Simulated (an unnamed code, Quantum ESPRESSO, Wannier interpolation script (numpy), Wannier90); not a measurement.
# Berry curvature and Hall response of free-standing triangular W monolayer, spacing 3.069 A, part 3 of 3

Wanted: a Wannier model of free-standing triangular W monolayer, spacing 3.069 A with spin–orbit coupling, checked against the run, and its Hall response.

Quantum ESPRESSO and Wannier90; PBE, plane waves, spinors with spin–orbit coupling; Wannier interpolation.

So far. Step 2 (SCF on spinors): The run ends ferromagnetic, in the typed pattern. Step 6 (A changed input): Every frozen state needs a function of its own, and at some k-point this window holds more states than there are functions. The top of the frozen window has to come down.

### 10. Interpolation on dense meshes

Level of this step: Wannier interpolation of PBE plane-wave DFT on spinors with spin-orbit coupling, PseudoDojo norm-conserving fully relativistic potentials; rigid bands, intrinsic parts; majority spin along the axis (Wannier interpolation script (numpy)).

The Berry curvature peaks sharply where spin–orbit coupling splits states near the Fermi energy, so the sum is repeated on finer meshes, and a temperature smooths the occupation step.

A script takes Wannier90's subspace and gauge as they are, with no iterations of its own, and reads the exact spin matrices. Pairs of states closer than 0.02 eV are damped in the spin and orbital sums (the key broadening serves the optics alone). Meshes are rounded to multiples of the Wannier mesh, and the results are averaged over the point group, which imposes its zeros and equalities. The key l_leaves_out drops the listed p shells from the orbital operator. The cell holds 14.0 Å along the normal, vacuum included. Logs give S/cm of that cell; tables and results give the sheet's conductance, and components with a current or field along the normal have no meaning. The axis is that of the majority spin, which the programs print as a positive magnetization.

Input file berry.in:

```
seed = w
model = wannier90
reduce_mesh = true
fermi_energy = -1.09429
temperature = 300
threads = 2
electrons = 6
moments = -0.000 0.000 0.698
meshes = 60 60 1  130 130 1  195 195 1
outer_window = -6.85 26.43
frozen_window = -6.85 1.91
l_leaves_out = 2  # p shells of the metals
broadening = 0.1
plane = -0.5 -0.5 -0.0  1 0 0  0 1 0
plane_points = 61
node_window = 0.2
node_mesh = 14
```

On the command line:

```bash
python berry.py berry.in
```

What it wrote:

```text
Wannier interpolation of Berry-phase quantities

 bands 81, functions 18, k-points 25 (5 5 1), neighbours 8
 states in the outer window: 76 to 79; frozen: 10 to 14
 subspace: Omega_I = 19.7776 A^2 [...]; least singular value of the projections 8.84e-02; [...]; share on the trial orbitals 0.9799
 total spread 33.4850 A^2
   n      centre (A)                     spread (A^2)
   1    0.0000    0.0000    7.0000     2.2830
   2    0.0000    0.0000    7.0000     2.3247
   3    0.0000    0.0000    7.0000     2.6730
   4    0.0000    0.0000    7.0000     2.7361
   5    0.0000    0.0000    7.0000     2.7442
   6    0.0000    0.0000    7.0000     2.7653
[...]
sums are averaged over 24 operations of the point group (12 with time reversal)
 Fermi level of the model for 6 electrons at 300 K: -1.1252 eV (-31 meV from the typed one)
 model ready after 1 s

 anomalous Hall conductivity at the Fermi level (S/cm)
   mesh            T = 0: yz          zx          xy    |  T: yz          zx          xy       seconds   points summed
   60   60    1          0.0         0.0      -658.9  |         0.0         0.0      -629.9       0.9      3600
  130  130    1          0.0         0.0      -638.5  |         0.0         0.0      -631.0       0.5      1750
  195  195    1          0.0         0.0      -666.6  |         0.0         0.0      -630.3       1.0      3675
 mesh 60 60 1: spin Hall z:xy x:yz y:zx     -87.8      12.2      88.8; orbital    1081.3    -351.7     290.8; Nernst   0.000   0.000   2.312
 mesh 130 130 1: spin Hall z:xy x:yz y:zx     -87.0      12.4      89.0; orbital    1081.4    -351.7     290.8; Nernst   0.000   0.000   2.312
 mesh 195 195 1: spin Hall z:xy x:yz y:zx     -87.5      12.4      88.9; orbital    1081.3    -351.8     290.8; Nernst   0.000   0.000   2.321
 largest part removed by the averaging on the shifted mesh 60 60 1 (noise of model and mesh): ahc 0, shc 0, ohc 0

 at the Fermi level, T = 300 K: states below 6.000, density of states 2.942 /eV a cell
 anomalous Nernst conductivity yz zx xy (A/(m K)):     0.000     0.000     2.321
 plasma energies xx yy zz (eV):    3.488    3.488    0.000
 spin moment of the model (muB):    0.000    0.000    1.000
 orbital moment about the atoms (muB):   0.0000   0.0000  -0.0374
 spin Hall conductivity ((hbar/e) S/cm); rows current, columns field
   x         0.0        0.0        0.0
             0.0        0.0       12.4
             0.0      -88.9        0.0
   y         0.0        0.0      -12.4
             0.0        0.0        0.0
            88.9        0.0        0.0
   z         0.0      -87.5        0.0
            87.5        0.0        0.0
             0.0        0.0        0.0
 orbital (atom-centred) Hall conductivity ((hbar/e) S/cm); rows current, columns field
   x         0.0        0.0        0.0
             0.0        0.0     -351.8
             0.0     -290.8        0.0
   y         0.0        0.0      351.8
             0.0        0.0        0.0
           290.8        0.0        0.0
   z         0.0     1081.3        0.0
         -1081.3        0.0        0.0
             0.0        0.0        0.0
[...]
curvature map on 61 x 61 points: largest |Omega| x y z (A^2)        0.0        0.0      110.9

 touching points of neighbouring bands within 0.2 eV: 13 found (0 s; the search isn't exhaustive)
    k (fractional)              lower band  E-EF (eV)  Chern number
  -0.3375  -0.1744   0.0000        6       0.097 line or unresolved
  -0.1745  -0.3375   0.0000        6       0.097 line or unresolved
  -0.4263  -0.2775   0.0000        7       0.076 line or unresolved
  -0.2770  -0.4262   0.0000        7       0.076 line or unresolved
   0.3918   0.3999   0.0000        6       0.159 line or unresolved
   0.3999   0.3918   0.0000        6       0.159 line or unresolved
   0.3629   0.3813   0.0000        7       0.119 line or unresolved
   0.3278   0.4125   0.0000        7       0.093 line or unresolved
   0.4125   0.3278   0.0000        7       0.093 line or unresolved
   0.3997   0.2082   0.0000        6       0.159 line or unresolved
   0.2082   0.3997   0.0000        6       0.159 line or unresolved
   0.3077   0.2693   0.0000        7       0.081 line or unresolved
  -0.2843  -0.2885   0.0000        7       0.075 line or unresolved

 done after 4 s
```

Run time: 4.4 s. Hardware: 2 threads of Arm Neoverse V2, shared host; peak memory 0.15 GiB; 6.9 s of CPU time.

Counting electrons on the dense mesh moves the Fermi energy by -31 meV from the typed one; the mesh and smearing of the self-consistent run and the miss of the model all enter. All sums of the script use the moved value.

The model follows the run's bands within 1.5 eV of the Fermi energy to 23 meV r.m.s. and 96 meV at worst, inside the 50 and 400 meV that were set as limits.

On the meshes from coarse to fine the Hall conductance at 300 K reads -2.276, -2.280 and -2.278 e²/h. The last step changes it by under 1 %, so at the Fermi energy the sum has settled for this model.

On the meshes from coarse to fine the spin Hall component z:xy at 300 K reads -0.317, -0.314 and -0.316 (hbar/e) e²/h. The last step changes it by under 1 %, so at the Fermi energy the sum has settled for this model.

T = 300 K, mesh [195, 195, 1]. Anomalous Hall conductivity, xy against shift of the Fermi energy, zero at the neutral filling:

```
shift of the Fermi energy (eV)  anomalous Hall conductivity, xy (e²/h)
                          -1.4                                   0.820
                          -1.2                                   -1.11
                          -1.0                                    2.17
                          -0.8                                    2.54
                          -0.6                                    4.17
                          -0.4                                    1.24
                          -0.2                                   0.143
                           0.0                                   -2.28
                           0.2                                  -0.277
                           0.4                                   0.644
                           0.6                                   -1.32
                           0.8                                   0.336
                           1.0                                    0.66
                           1.2                                   0.813
                           1.4                                  -0.380
```

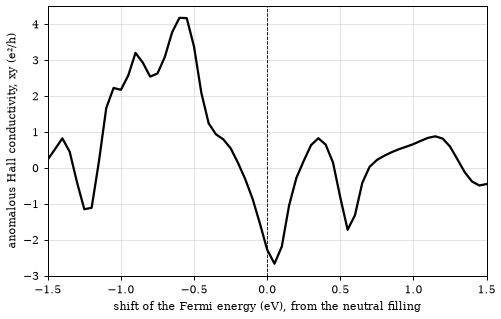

Anomalous Hall conductivity, xy against shift of the Fermi energy.

T = 300 K, mesh [195, 195, 1]. Anomalous Nernst conductivity, xy against shift of the Fermi energy, zero at the neutral filling:

```
shift of the Fermi energy (eV)  anomalous Nernst conductivity, xy (nA/K)
                          -1.4                                     0.108
                          -1.2                                     -3.78
                          -1.0                                    -0.773
                          -0.8                                     0.781
                          -0.6                                     -1.12
                          -0.4                                      3.13
                          -0.2                                      2.44
                           0.0                                      3.25
                           0.2                                     -3.33
                           0.4                                      1.93
                           0.6                                     -4.13
                           0.8                                     -0.62
                           1.0                                    -0.463
                           1.2                                     0.795
                           1.4                                      1.05
```

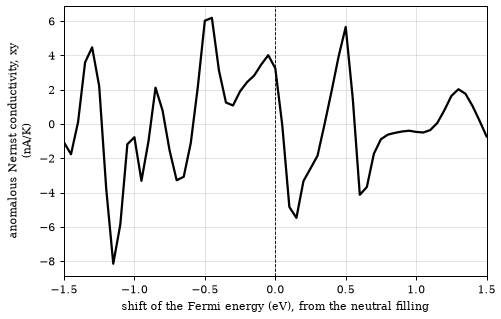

Anomalous Nernst conductivity, xy against shift of the Fermi energy.

Bands and moments of 0 K. Table of anomalous Nernst conductivity, xy by T:

```
T (K)  anomalous Nernst conductivity, xy (nA/K)
   50                                     0.934
  100                                      1.71
  150                                      2.35
  200                                      2.82
  300                                      3.25
  400                                      3.20
  500                                      2.94
```

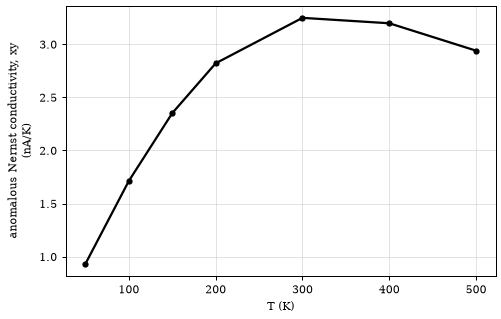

Anomalous Nernst conductivity, xy against T.

T = 300 K, mesh [195, 195, 1]. The spin Hall conductivity, z:xy by shift of the Fermi energy, zero at the neutral filling:

```
shift of the Fermi energy (eV)  spin Hall conductivity, z:xy ((hbar/e) e²/h)
                          -1.4                                        -0.708
                          -1.2                                        -0.583
                          -1.0                                          0.93
                          -0.8                                         0.669
                          -0.6                                        -0.237
                          -0.4                                         -1.17
                          -0.2                                         -1.31
                           0.0                                        -0.316
                           0.2                                         0.186
                           0.4                                        -0.348
                           0.6                                        -0.412
                           0.8                                        -0.131
                           1.0                                         0.262
                           1.2                                         0.480
                           1.4                                        0.0990
```

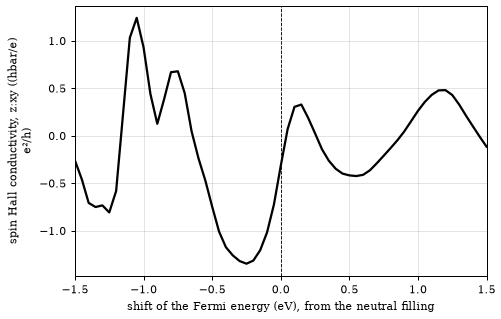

Spin Hall conductivity, z:xy against shift of the Fermi energy.

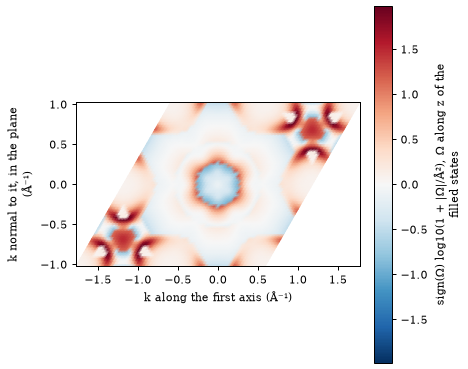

Sign(Ω) log10(1 + |Ω|/Å²), Ω along z of the filled states over k along [1.0, 0.0, 0.0] and k along [0.0, 1.0, 0.0].

### 11. Spin Hall conductivity by postw90

postw90 gives one component by its own formula, as a check of size and sign.

Input file w.win:

```
(the same file with)
berry = true
berry_task = shc
shc_method = qiao
berry_kmesh = 60 60 1
shc_alpha = 1
shc_beta = 2
shc_gamma = 3
kubo_adpt_smr = false
kubo_smr_fixed_en_width = 0.05
fermi_energy_min = -2.0943
fermi_energy_max = -0.0943
fermi_energy_step = 0.1
```

On the command line:

```bash
OMP_NUM_THREADS=1 mpirun -n 2 postw90.x w > shc.out
```

What it wrote:

```text
[excerpt: banners, tables of k-points and intermediate centres left out]
                                    SYSTEM
                                    ------
                              Lattice Vectors (Ang)
                    a_1     3.069000   0.000000   0.000000
                    a_2    -1.534500   2.657832   0.000000
                    a_3     0.000000   0.000000  14.000000
                   Unit Cell Volume:     114.19641  (Ang^3)
                        Reciprocal-Space Vectors (Ang^-1)
                    b_1     2.047307   1.182013  -0.000000
                    b_2     0.000000   2.364027   0.000000
                    b_3     0.000000  -0.000000   0.448799
 *----------------------------------------------------------------------------*
 |   Site       Fractional Coordinate          Cartesian Coordinate (Ang)     |
 +----------------------------------------------------------------------------+
 | w    1   0.00000   0.00000   0.50000   |    0.00000   0.00000   7.00000    |
 *----------------------------------------------------------------------------*
 *-------------------------------- POSTW90 -----------------------------------*
 |  Number of Wannier Functions               :                18             |
 |  Number of electrons per state             :                 1             |
 |  Scissor shift applied to conduction bands :             0.000             |
 |  Number of valence bands                   :       not defined             |
 |  Fermi energy     :      21 steps from   -2.094 to   -0.094 eV             |
 |  Output verbosity (1=low, 5=high)          :                 1             |
 |  Timing Level (1=low, 5=high)              :                 1             |
 |  Optimisation (0=memory, 3=speed)          :                 3             |
[... cut ...]
 | Completeness relation is fully satisfied [Eq. (B1), PRB 56, 12847 (1997)]  |
 +----------------------------------------------------------------------------+
 |                  b_k Vectors (Ang^-1) and Weights (Ang^2)                  |
 |                  ----------------------------------------                  |
 |            No.         b_k(x)      b_k(y)      b_k(z)        w_b           |
 |            ---        --------------------------------     --------        |
 +----------------------------------------------------------------------------+
 |                           b_k Directions (Ang^-1)                          |
 |                           -----------------------                          |
 |            No.           x           y           z                         |
 |            ---        --------------------------------                     |
 +----------------------------------------------------------------------------+
 Reading restart information from file w.chk :
 written on   at 20:51:40 ... done
 Reading overlaps from w.mmn in get_AA_R
 Computed and read Wannier centres different. This can happen for guiding_centres=T
 Reading spin matrices from w.spn in get_SS_R : Created
 Reading spin matrices from w.spn in get_SHC_R : Created
 Reading overlaps from w.mmn in get_SHC_R
 Properties calculated in module  b e r r y
   * Spin Hall Conductivity
     Qiao's SHC (Phys.Rev.B 98.214402)
     Fermi energy scan
 Calculation started
 Interpolation grid: 60 60 1
 Using fixed smearing
       fixed smearing width    0.050 eV
 Output data files related to Spin Hall conductivity:
   * w-shc-fermiscan.dat
 All done: postw90 exiting
```

T = 0 K, mesh [60, 60, 1]. Spin Hall conductivity, z:xy against shift of the Fermi energy, zero at the Fermi energy typed for the model:

```
shift of the Fermi energy (eV)  spin Hall conductivity, z:xy ((hbar/e) e²/h)
                        -1.000                                         0.871
                        -0.900                                          0.21
                        -0.800                                          1.03
                        -0.700                                        -0.074
                        -0.600                                        -0.329
                        -0.500                                        -0.843
                        -0.400                                         -1.17
                        -0.300                                         -1.32
                        -0.200                                         -1.24
                        -0.100                                         -0.85
                         0.000                                         0.036
                         0.100                                         0.541
                         0.200                                         0.102
                         0.300                                        -0.212
                         0.400                                         -0.39
                         0.500                                        -0.379
                         0.600                                          -0.4
                         0.700                                        -0.215
                         0.800                                        -0.046
                         0.900                                         0.081
                         1.000                                         0.372
```

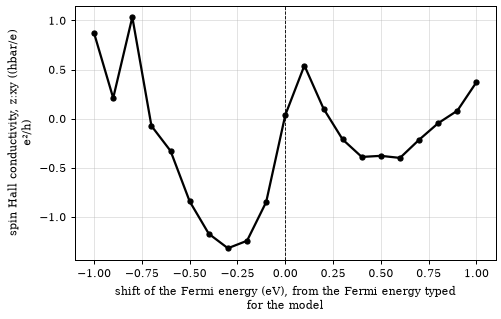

Spin Hall conductivity, z:xy, plotted against shift of the Fermi energy.

The scan is centred on the Fermi energy typed for the model. At zero temperature and on this coarse mesh it is a rough check: at zero shift it gives 0.036 against -0.316 from the script's dense sum, whose Fermi energy is moved by -31 meV, the other sign, so this small value isn't confirmed.

### 12. Size in conductance quanta

The log gives -630.3 S/cm for a cell 14.00 Å high. A sheet's conductance is that value times the height: -630.3 S/cm × 14.00×10⁻⁸ cm = -8.824×10⁻⁵ S. One quantum is e²/h = 3.874×10⁻⁵ S, so the sheet carries -2.278 e²/h, whatever the vacuum.

### 13. Outcome

- state: ferromagnetic
- anomalous Hall conductivity at 300 K, σ_xy: -2.278 e²/h
- anomalous Nernst conductivity at 300 K, α_xy: 3.25 nA/K
- spin Hall conductivity z:xy (spin:current,field) at 300 K: -0.316 (hbar/e) e²/h
- Wannier functions: 18, miss along the path 23 meV r.m.s. near the Fermi energy

In words: At 300 K the intrinsic Hall conductivity of the sheet is -2.28 e²/h. The spin Hall conductivity z:xy is -0.316 (hbar/e) e²/h. Within ±1.0 eV this spin Hall component is largest in size, about -1.3, with the Fermi energy shifted by -0.25 eV, and it changes sign in that range; away from zero shift the mesh wasn't checked. A shift of the Fermi energy by ±0.1 eV moves the largest component between -2.67 and -0.859 e²/h, so doping, disorder or another functional can change it much. The curvature on the map reaches about 111 Å². In the results only the spin Hall component with the spin along the moments is given; where spin–orbit splittings are small, it also hangs on the damping of close pairs (0.02 eV here). Only the intrinsic part is computed; wherever there are carriers, scattering adds side-jump and skew parts of either sign. The typed magnetic state was kept; it was not shown to be the lowest, and a real sample may order otherwise. The atoms were not relaxed.

[Logs and program files are shortened in this print: banners, set-up blocks, solver, clock and traceback lines can be left out without a mark of their own.]

[Logs are printed without paths, hosts, clocks, repeated set-up lines and the standing remarks that a program may print on its own settings, such as how far it seeks lower states.]

[Hosts, paths, dates, database ids (printed as entryN), source tags and the programs' standing remarks are cut or masked in the printed files.]

[Where a cell is said to come from a database of computed structures, the database is the Materials Project.]

[Lattice constants of own cells that a recipe calls measured were typed without a cited source.]

[This study's Quantum ESPRESSO runs used version 7.5.]
